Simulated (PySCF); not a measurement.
Input

```
{"job": {"kind": "nmr", "xc": "PBE0", "basis": "pcSseg-1"}, "charge": 0, "multiplicity": 1}
Si    -0.000370     0.001321    -0.139898
Si    -0.009558    -0.025107     2.211471
H      0.713021     1.162806     2.772183
H      0.656271    -1.256499     2.748488
H     -1.408972     0.002580     2.749008
C      1.782882     0.020982    -0.753125
H      1.808514     0.024533    -1.855321
H      2.334200    -0.866681    -0.405633
H      2.319597     0.914838    -0.399136
C     -0.901141     1.546688    -0.739222
H     -0.909872     1.586081    -1.840820
H     -0.410624     2.461249    -0.370974
H     -1.945996     1.558800    -0.391581
C     -0.877068    -1.541945    -0.778579
H     -1.920210    -1.582141    -0.428505
H     -0.369741    -2.457656    -0.437233
H     -0.889472    -1.550451    -1.880865
```

Run with:

```sh
OMP_NUM_THREADS=1 python probes_run.py task.json out
```

Geometry: PBE0-D3(BJ)/def2-SVP.

All numbers below come from PBE0/pcSseg-1, SCF density, gas phase, non-relativistic (PySCF).

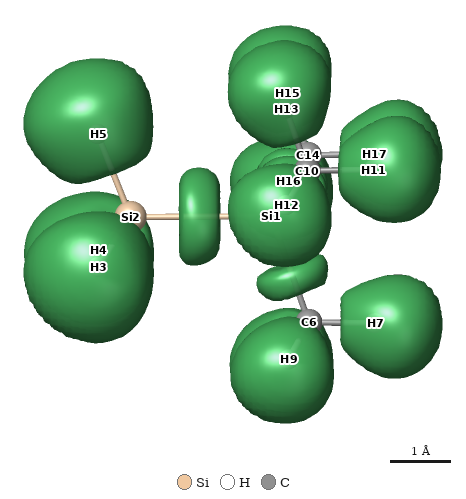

C₃H₁₂Si₂ (Si(SiH3)Me3). Isosurface of the electron localisation function at 0.8 (green), seen from one side. Only the valence region is drawn (cores and ρ < 0.01 e/Å³ removed).

**Identify the bonds, lone pairs and shells in this picture.**

The surface consists of three regions between bonded C–Si atoms (shared pairs), one region between bonded Si–Si atoms (shared pairs) and twelve regions around hydrogen nuclei. Along the contacts the grid gives the following. C–Si (1.89 Å): the ELF peaks at about 0.95 between the atoms (localised, covalent bonding). Si–Si (2.35 Å): the ELF peaks at about 1 between the atoms (localised, covalent bonding).

Cost: the PBE0/pcSseg-1 NMR shielding run behind this (17 atoms in its input) needed 68 s of wall time on one thread of Intel Xeon at 2.5 GHz, with a peak memory of 0.92 GiB. The host was shared, so the time is rough.
